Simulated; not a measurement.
# PdRuPt3: from a guess to a relaxed structure, part 3 of 3

Aim: relax a trial structure of PdRuPt3 and see where it ends.

DFT PBE, scalar-relativistic, plane waves, PAW. The steps go on from the part before.

## 5. Full relaxation

The end of the coarse run is made exact in the group found at a tolerance of 0.06 Å and reduced to its primitive cell.

File input.yaml:

```yaml
crystal:
  lattice:
    - [4.7330460099, 0.0, 0.0]
    - [0.0, 4.7330460099, 0.0]
    - [0.0, 0.0, 4.7330460099]
  atoms:
    - { symbol: Ru, position: [0.0, 0.0, 0.0], spin: 3.04 }
    - { symbol: Pd, position: [0.5, 0.5, 0.5], spin: 0.2 }
    - { symbol: Pt, position: [0.0, 0.5, 0.5], spin: 0.24 }
    - { symbol: Pt, position: [0.5, 0.0, 0.5], spin: 0.24 }
    - { symbol: Pt, position: [0.5, 0.5, 0.0], spin: 0.24 }
basis:
  ecutwfc: 420
kpoints:
  mp_grid: { grid: [8, 8, 8] }
hamiltonian:
  xc: pbe
scf:
  occupations: { method: gaussian, width: 0.1 }
output:
  forces: true
  stress: true
  eigenvalues: true
  populations: true
  write_density: true
  write_potential: true
  elf: true
  volumetric_format: npy
magnetization:
  spin_polarized: true
relax:
  adjacent_minimum: "off"
  f_tol: 0.01
  max_steps: 80
  cell: { stress_tol: 0.05 }
```

Started as:

```
$ dft run input.yaml --threads 1 --pin off --max-ram 2560MiB --backend cpu --events-out ev --progress --plain --runs-dir out
```

The log of the run:

```text
Warning: RAYON_NUM_THREADS=1 ignored (pool sized by the plan → 1); use --threads N
Engine: dft, x86_64-unknown-linux-gnu
Pseudopotentials: kind: paw
Pseudopotential: Ru, paw, valence charge 16, recommended cutoff 420 eV (normal), Ru.paw
Pseudopotential: Pd, paw, valence charge 18, recommended cutoff 420 eV (normal), Pd.paw
Pseudopotential: Pt, paw, valence charge 18, recommended cutoff 420 eV (normal), Pt.paw
Functional definition: PBE
  parameter kappa = 0.804
  parameter beta = 0.06672455060314922
  exchange = pbe_x(kappa = kappa, mu = beta*pi^2/3)
  correlation = pbe_c(beta = beta)
Crystal: 5 atoms, lattice volume = 106.028 Å³
Basis set: ecut = 420 eV, 2103 PW (Γ), exchange–correlation on 64×64×64 points (8 copies of the dense FFT grid, shifted against one another)
Bands: 56, of which v1, the nominal top of the filled ones, is band 44 counted from 1 (43 counted from 0)
Symmetry: 48 space group operations
Space group: Pm-3m (ITA 221), of the structure as read, at distance tolerance 4.7e-5 Å
Magnetic group: BNS 221.92 (UNI 1594), of the structure as read, at distance tolerance 4.7e-5 Å
k-points: 35 of 512
Non-local potential: Ru, projectors of the file, l = 0: 3, l = 1: 2, l = 2: 2, l = 3: 1
Non-local potential: Pd, projectors of the file, l = 0: 2, l = 1: 2, l = 2: 2, l = 3: 1
Non-local potential: Pt, projectors of the file, l = 0: 3, l = 1: 2, l = 2: 2, l = 3: 1
PAW form: soft (Blöchl's): semilocal exchange-correlation on the pseudo side does not see the compensation charge
PAW one-centre angular grid: Ru, 590 points (default); XC on 64 Gauss nodes
PAW one-centre angular grid: Pd, 590 points (default); XC on 64 Gauss nodes
PAW one-centre angular grid: Pt, 590 points (default); XC on 64 Gauss nodes
Initial density: superposition of atomic densities (chi_scale 0.1, normalization cell)
Starting moments: Σ|m| = 3.96 μB on 5 of 5 sites
Initial wavefunctions: pseudopotential atomic-orbital guess
Functional: x = pbe(κ = 0.804, μ = 0.2195149727645171), c = pbe(β = 0.06672455060314922)
SCF iter   1: F=—  HF=-50416.135431 eV  |F-HF|=—  |Δ(HF+E_count)|=         —  Δρ=8.59e-2 (↑8.09e-2 ↓8.59e-2)  dr2=5.14e1  dr2_m=5.03e-2  M=3.188 μB ∫|m|=3.248 μB  β_m=0.30  ethr=3.10e-3  ⟨swp⟩=5.8  Hψ=13066  notcnv=0  defer=66
Mixer restart at iter 1: flushing history
preconditioner: auto → Kerker (q_TF=auto, 2.645 Å⁻¹)  [metal: Δε(μ)=0.003 eV  Ē_g=7.100 eV  σ=0.100 eV  W_gap=0.02  n_scr=26 (ndim 8)  ℏωp=25.0 eV  f_vac=0.002  D(μ)=9.84/eV (n_scr^D=122)]
spin=Collinear: Kerker preconditioning applied to the charge; magnetization (m = ρ↑ − ρ↓) channel mixes plain (no charge-response kernel on spin).
SCF iter   2: F=—  HF=-50411.395726 eV  |F-HF|=—  |Δ(HF+E_count)|=    4.74e0  Δρ=2.87e-2 (↑2.44e-2 ↓2.87e-2)  dr2=2.56e0  dr2_m=3.47e-2  M=3.534 μB ∫|m|=3.579 μB  β_m=0.29  ethr=3.10e-3  ⟨swp⟩=3.0  Hψ=8268  notcnv=0  defer=286
SCF iter   3: F=—  HF=-50411.393907 eV  |F-HF|=—  |Δ(HF+E_count)|=   1.82e-3  Δρ=1.89e-2 (↑1.63e-2 ↓1.89e-2)  dr2=1.12e0  dr2_m=2.27e-2  M=3.531 μB ∫|m|=3.596 μB  β_m=0.64  ethr=2.91e-3  ⟨swp⟩=2.0  Hψ=4971  notcnv=0  defer=290
SCF iter   4: F=—  HF=-50411.355422 eV  |F-HF|=—  |Δ(HF+E_count)|=   3.85e-2  Δρ=5.46e-3 (↑4.81e-3 ↓5.46e-3)  dr2=1.24e-1  dr2_m=2.57e-3  M=3.538 μB ∫|m|=3.674 μB  β_m=0.82  ethr=1.27e-3  ⟨swp⟩=2.1  Hψ=5918  notcnv=0  defer=294
SCF iter   5: F=—  HF=-50411.360307 eV  |F-HF|=—  |Δ(HF+E_count)|=         —  Δρ=2.76e-3 (↑8.69e-4 ↓2.76e-3)  dr2=1.54e-2  dr2_m=1.88e-3  M=3.571 μB ∫|m|=3.712 μB  β_m=0.82  ethr=1.40e-4  ⟨swp⟩=1.9  Hψ=4791  notcnv=0  defer=285
Mixer restart at iter 5: flushing history
SCF iter   6: F=—  HF=-50411.363686 eV  |F-HF|=—  |Δ(HF+E_count)|=   3.38e-3  Δρ=1.10e-3 (↑8.30e-4 ↓1.10e-3)  dr2=2.85e-3  dr2_m=2.56e-4  M=3.585 μB ∫|m|=3.726 μB  β_m=0.90  ethr=1.75e-5  ⟨swp⟩=2.0  Hψ=6683  notcnv=0  defer=285
SCF iter   7: F=—  HF=-50411.364372 eV  |F-HF|=—  |Δ(HF+E_count)|=   6.86e-4  Δρ=4.85e-4 (↑3.06e-4 ↓4.85e-4)  dr2=3.73e-4  dr2_m=4.01e-5  M=3.593 μB ∫|m|=3.734 μB  β_m=0.90  ethr=3.24e-6  ⟨swp⟩=2.0  Hψ=6765  notcnv=0  defer=285
SCF iter   8: F=—  HF=-50411.364541 eV  |F-HF|=—  |Δ(HF+E_count)|=   1.69e-4  Δρ=3.61e-4 (↑1.26e-4 ↓3.61e-4)  dr2=2.06e-4  dr2_m=3.52e-5  M=3.595 μB ∫|m|=3.737 μB  β_m=0.95  ethr=4.23e-7  ⟨swp⟩=2.0  Hψ=6037  notcnv=0  defer=285
SCF iter   9: F=—  HF=-50411.364604 eV  |F-HF|=—  |Δ(HF+E_count)|=   6.25e-5  Δρ=1.25e-4 (↑4.80e-5 ↓1.25e-4)  dr2=1.28e-5  dr2_m=3.29e-6  M=3.592 μB ∫|m|=3.734 μB  β_m=0.98  ethr=2.34e-7  ⟨swp⟩=2.1  Hψ=5068  notcnv=0  defer=285
SCF iter  10: F=—  HF=-50411.364013 eV  |F-HF|=—  |Δ(HF+E_count)|=   5.91e-4  Δρ=4.33e-5 (↑2.13e-5 ↓4.33e-5)  dr2=1.68e-6  dr2_m=5.79e-7  M=3.591 μB ∫|m|=3.732 μB  β_m=0.99  ethr=1.46e-8  ⟨swp⟩=2.0  Hψ=6738  notcnv=0  defer=285
SCF iter  11: F=—  HF=-50411.364014 eV  |F-HF|=—  |Δ(HF+E_count)|=   1.49e-6  Δρ=1.90e-5 (↑7.58e-6 ↓1.90e-5)  dr2=7.93e-7  dr2_m=8.63e-8  M=3.590 μB ∫|m|=3.732 μB  β_m=0.99  ethr=1.91e-9  ⟨swp⟩=2.0  Hψ=6625  notcnv=0  defer=285
SCF iter  12: F=—  HF=-50411.364014 eV  |F-HF|=—  |Δ(HF+E_count)|=   8.96e-8  Δρ=4.45e-6 (↑2.50e-6 ↓4.45e-6)  dr2=2.57e-8  dr2_m=7.23e-9  M=3.590 μB ∫|m|=3.732 μB  β_m=1.00  ethr=9.01e-10  ⟨swp⟩=2.0  Hψ=5732  notcnv=0  defer=285
SCF iter  13: F=-50411.364014 eV  HF=-50411.364014 eV  |F-HF|=3.14e-8  |Δ(HF+E_count)|=   1.13e-8  Δρ=3.11e-6 (↑1.29e-6 ↓3.11e-6)  dr2=3.40e-8  dr2_m=1.13e-9  M=3.590 μB ∫|m|=3.732 μB  ethr=2.92e-11  ⟨swp⟩=10.9  Hψ=24367  notcnv=0
SCF 1 converged in 13 iterations: F = -50411.364014 eV  dr2 = 3.40e-8
relax step   1: F+E_penalty+E_count = -50411.36401433 eV  Δ(F+E_penalty+E_count) = +0.000e0 eV  max|allowed force component| = 6.989e-29 eV/Å  Δτ_max = 0.0000 Å  P = +3.219 GPa  Ω = 106.028 Å³  (13 SCF iters, dr2 threshold 1.00e-7 eV, accepted)
[... 20 lines left out ...]
relax step   2: F+E_penalty+E_count = -50411.39029569 eV  Δ(F+E_penalty+E_count) = -2.628e-2 eV  max|allowed force component| = 5.143e-29 eV/Å  Δτ_max = 0.0000 Å  P = -0.866 GPa  Ω = 110.078 Å³  energy of the carried Pulay correction = -1.461e-3 eV  (10 SCF iters, dr2 threshold 5.00e-7 eV, accepted)
[... 12 lines left out ...]
relax step   3: F+E_penalty+E_count = -50411.39316616 eV  Δ(F+E_penalty+E_count) = -2.870e-3 eV  max|allowed force component| = 1.636e-29 eV/Å  Δτ_max = 0.0000 Å  P = -0.053 GPa  Ω = 109.194 Å³  energy of the carried Pulay correction = -1.147e-3 eV  (8 SCF iters, dr2 threshold 5.00e-7 eV, accepted)
[... 12 lines left out ...]
relax step   4: F+E_penalty+E_count = -50411.39319574 eV  Δ(F+E_penalty+E_count) = -2.958e-5 eV  max|allowed force component| = 2.030e-29 eV/Å  Δτ_max = 0.0000 Å  P = -0.001 GPa  Ω = 109.138 Å³  energy of the carried Pulay correction = -1.127e-3 eV  (8 SCF iters, dr2 threshold 7.08e-9 eV, accepted)
[... 14 lines left out ...]
relax step   5: F+E_penalty+E_count = -50411.39422303 eV  Δ(F+E_penalty+E_count) = -1.027e-3 eV  max|allowed force component| = 3.271e-29 eV/Å  Δτ_max = 0.0000 Å  P = -0.010 GPa  Ω = 109.138 Å³  stress off target by 9.87e-3 GPa  SCF on the basis re-selected at this cell (its energy is not comparable with the rows above)  (11 SCF iters)
basis re-selected at this cell: Δ(F+E_penalty+E_count) = -1.027e-3 eV, ΔP = -0.009 GPa vs the last step (what re-selecting the basis moved, of the pressure what is left beyond the Pulay correction that the steps carried, after the strain that the cell walked since its last selection, with what the two solves' SCF thresholds leave and, on support functions, any second-order correction that the steps lacked; it is no measure of the basis error at this ecutwfc). This SCF's stress stands 9.87e-3 GPa from its target on what of the cell is left free (relax.cell.stress_tol is 5.00e-2 GPa) and its largest allowed force component is 3.27e-29 eV/Å (relax.f_tol is 1.00e-2 eV/Å): within both
SCF converged after 11 iterations
Magnetization: 3.6667 μB (45.8334 up, 42.1666 down)
Absolute magnetization: 3.8117 μB (∫|ρ↑−ρ↓|, with the PAW one-centre terms)
Spin contamination: 0.1860 ħ² per cell (⟨S²⟩ above its minimum at these occupations)
Per-site moments (μB) at R_I (Å): [(2.753734504107422, 1.3939086498937827), (0.20792838307014827, 0.985642258694479), (0.2174385821815791, 0.985642258694479), (0.2174385821815794, 0.985642258694479), (0.21743858218157922, 0.985642258694479)]
Free energy (F): -50411.394223 eV
Harris-Foulkes:  -50411.394223 eV  (|F-HF|=1.46e-11)
Internal energy: -50411.346415 eV  (E = F + TS)
E sigma→0 (E₀):  -50411.370319 eV
Entropy (-TS):   -0.047808 eV (-9.562 meV/atom)
Fermi energy:    13.538138 eV
--- Per-component energies (eV) ---
  E_band       = -1317.544720
  E_kinetic    = 2935.294348
  E_local      = -11289.509005  (includes V_loc(G=0)·N_el)
  E_nonlocal   = 1172.181297
  E_hartree    = 4316.975117
  E_xc         = -1133.900989
  E_vxc        = -1344.392444  (∫ρ·V_xc dr)
  E_paw        = -35578.597199  (= ΣΔE_a)
  E_vpaw       = -1425.069891  (= ΣTr[D̂ρ^β])
  E_aug_tail   = 0.000600  (compensation charges beyond the density's cutoff)
  E_ewald      = -10833.790586
  E_smearing   = -0.047808  (= −TS)
  E_closure    = -0.000000  (closes the sum)
  Σ components = -50411.394223   (vs F -50411.394223, Δ=0.00e0)
--- Forces (eV/Å), atoms counted from 1 ---
  atom   1  Ru     0.00000000     0.00000000    -0.00000000
  atom   2  Pd     0.00000000     0.00000000    -0.00000000
  atom   3  Pt     0.00000000    -0.00000000    -0.00000000
  atom   4  Pt     0.00000000     0.00000000     0.00000000
  atom   5  Pt     0.00000000    -0.00000000    -0.00000000
  max |Σ_I F_I| component: 6.78e-29 eV/Å
--- Stress (GPa, compression-positive) ---
       -0.009875      -0.000000      -0.000000
       -0.000000      -0.009875      -0.000000
       -0.000000      -0.000000      -0.009875
  P = ⅓ Tr σ = -0.0099 GPa (-0.099 kbar)
--- Band table (eV; the first three rows and the last of 70) ---
  k-point 0 ↑: bands = ["-83.9508", "-83.9489", "-83.9489", "-71.4806", "-59.9199", "-38.6831", "-38.6831", "-38.6831", "-38.0756", "-38.0756", "-38.0756", "-38.0702", "-38.0702", "-38.0702", "-37.0750", "-37.0750", "-37.0750", "-29.9468", "-29.9468", "-29.9468", "6.5506", "7.2535", "7.2535", "8.0106", "8.0106", "8.0106", "9.3528", "10.0429", "10.0429", "10.9833", "10.9833", "10.9833", "12.2502", "12.2502", "12.6663", "12.6663", "12.6663", "12.9215", "12.9215", "12.9215", "12.9314", "13.5684", "13.5684", "13.5684", "14.2697", "14.2697", "14.9132", "14.9132", "14.9132", "18.3258", "19.1043", "19.1043", "21.2900", "21.2900", "21.2900", "21.7039"]
[... 3 lines left out ...]
--- Relaxed structure (4 steps of the walk, 4 accepted, 1 SCFs on fresh bases) ---
  F+E_penalty+E_count = -50411.39422303 eV   max|allowed force component| = 3.271e-29 eV/Å   (the final SCF, on the basis selected at the relaxed cell)
  cell:  # Å, volume = 109.1380 Å³
    - [4.778871557306564, 2.507721281754213e-34, -2.608030133024381e-34]
    - [-2.6280919032784154e-34, 4.778871557306564, 0.0]
    - [-1.3240768367662246e-34, 0.0, 4.778871557306564]
  atoms:
    - { symbol: Ru, position: [8.214522037410009e-35, 6.86662832847341e-36, -2.5431956770633415e-37] }
    - { symbol: Pd, position: [0.5, 0.5, 0.5] }
    - { symbol: Pt, position: [-1.2800751575476125e-35, 0.5, 0.5] }
    - { symbol: Pt, position: [0.5, -1.114767438510253e-35, 0.5] }
    - { symbol: Pt, position: [0.5, 0.5, -2.543195677495093e-37] }
--- Löwdin populations: 5 sites ---
  site symbol       q [e]    m [muB]
     0     Ru     15.6923     2.8046
     1     Pd     17.0702     0.2005
     2     Pt     18.1897     0.2278
     3     Pt     18.1897     0.2278
     4     Pt     18.1897     0.2278
  spilling = 0.007594 (of n_electrons = 88.000000)
```

Wall time 4.3 min (1 thread of Intel Xeon at 2.50GHz (Skylake/Cascade Lake), shared host); peak memory 0.65 GiB.

Step by step:

| step | energy from step 1 (eV/cell) | largest force component (eV/Å) | pressure (GPa) | volume (Å³) |
| --- | --- | --- | --- | --- |
| 1 | 0.0000 | 0.0000 | 3.22 | 106.03 |
| 2 | -0.0263 | 0.0000 | -0.87 | 110.08 |
| 3 | -0.0292 | 0.0000 | -0.05 | 109.19 |
| 4 | -0.0292 | 0.0000 | 0.00 | 109.14 |
| 5 | -0.0302 | 0.0000 | -0.01 | 109.14 |

Step 1 is the start. Step 5 repeats the geometry before it on a plane-wave basis chosen anew for that cell, so its energy need not be comparable with the rows above.

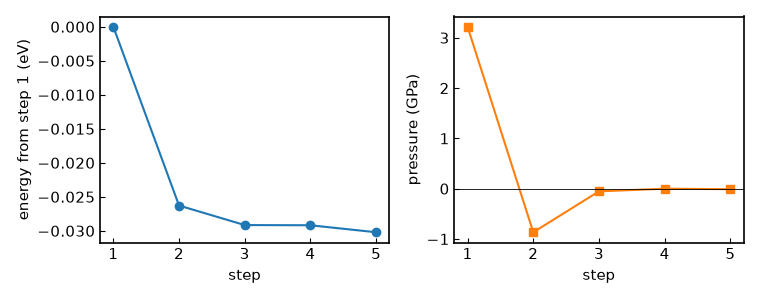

Energy and pressure along the relaxation.

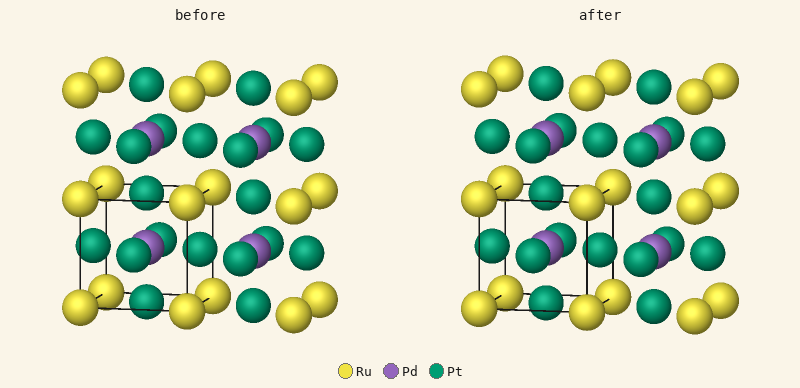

The structure before (left) and after (right) the relaxation, drawn at the same scale. The change is too small to see at this scale.

|  | before | after | change |
| --- | --- | --- | --- |
| a (Å) | 4.733 | 4.779 | +1.0 % |
| b (Å) | 4.733 | 4.779 | +1.0 % |
| c (Å) | 4.733 | 4.779 | +1.0 % |
| volume (Å³/atom) | 21.21 | 21.83 | +2.9 % |
| shortest distance (Å) | 2.367 | 2.389 | +1.0 % |
| space group (0.01 Å) | Pm-3m | Pm-3m | same |

The run keeps the 48 symmetry operations of the start, so it could not have lowered the symmetry.

Site by site:

| atom | moment in the atom's sphere (μB) | Löwdin electrons |
| --- | --- | --- |
| Ru1 | 2.75 | 15.69 |
| Pd2 | 0.21 | 17.07 |
| Pt3 | 0.22 | 18.19 |
| Pt4 | 0.22 | 18.19 |
| Pt5 | 0.22 | 18.19 |

The Löwdin counts miss 0.67 of the 88 electrons, which the atomic orbitals do not span, so they are no charges.

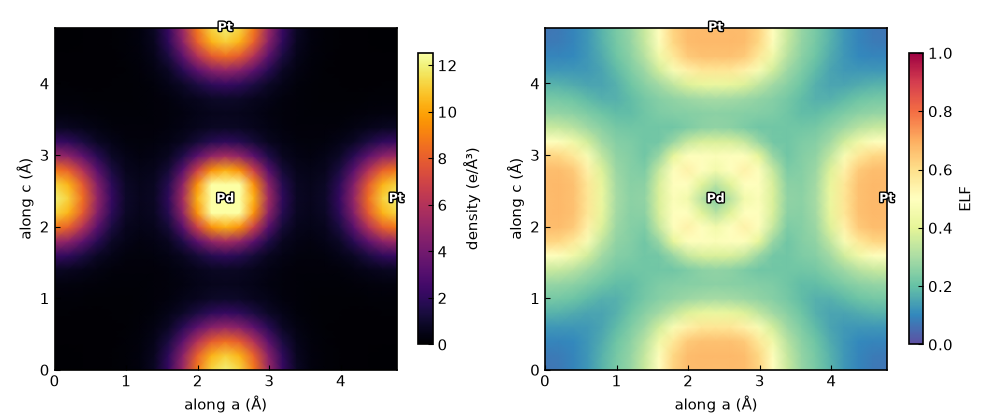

Density (left) and ELF (right) in a lattice plane of the grid's cell (edges 4.78 and 4.78 Å, at 0.500 of the third edge), which holds Pd and Pt. Only atoms in the plane are labelled; the density scale stops at 12.53 e/Å³. Both are smooth fields of the valence electrons: close to the nuclei they are not physical.

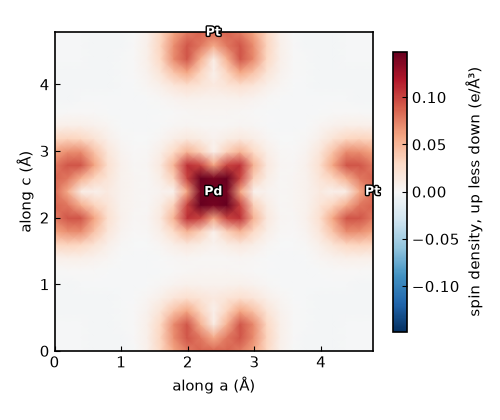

Spin density in a lattice plane of the grid's cell (edges 4.78 and 4.78 Å, at 0.500 of the third edge), which holds Pd and Pt.

## 6. Summary of results

What follows sums up all 3 parts. Changes of volume or cell count from the first structure of part 1.

| quantity | value |
| --- | --- |
| symmetry at the end (tolerance 0.05 Å) | space group Pm-3m (No. 221) |
| conventional cell | a = 4.779 Å, b = 4.779 Å, c = 4.779 Å, α = 90.00°, β = 90.00°, γ = 90.00° |
| volume | 21.83 Å³/atom |
| energy over the elements | +1.84 eV/atom |
| gap on the mesh | none (metal) |
| total moment | 3.67 μB/cell |

**Reading.** The space group Pm-3m (No. 221) is kept, and the volume per atom grows by 46.6 % from the first guess. The formation energy is positive, so the separate elements lie lower. No finished test with a distortion of lower symmetry is shown, so the end may be a saddle point. The runs treat Pt without spin-orbit coupling. Other magnetic orders were not searched.
